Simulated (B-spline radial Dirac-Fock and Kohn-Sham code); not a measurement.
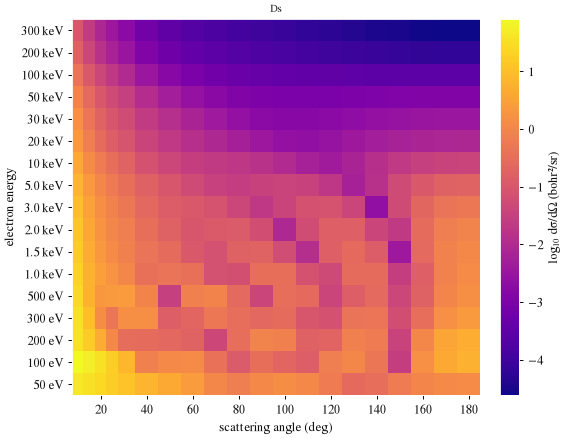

A map of the differential cross section for elastic electron scattering over angle and energy (one row an energy, not to scale). It refers to neutral Ds. Level of theory: Dirac partial waves in the static Dirac–Fock field with Furness–McCarthy exchange, no polarisation or absorption; calculated with a B-spline radial code.

**At which energies and angles does the cross section have minima?**

The deepest dip lies at 1.50 keV and 150° (0.0038 bohr²/sr). Marked minima (at least 40 % below the values at larger angles) show at 50 eV (80° and 130°); 100 eV (40°, 80°, 110° and 150°); 200 eV (70°, 110° and 150°); 300 eV (25°, 50°, 90°, 120° and 150°); 500 eV (50°, 90°, 120° and 150°), and at further energies up to 30 keV; above that any minima are shallower. At 90° the cross section goes from 1.1 bohr²/sr at 50 eV to 9.8 × 10⁻⁵ at 300 keV. The model is rough under about 200 eV.
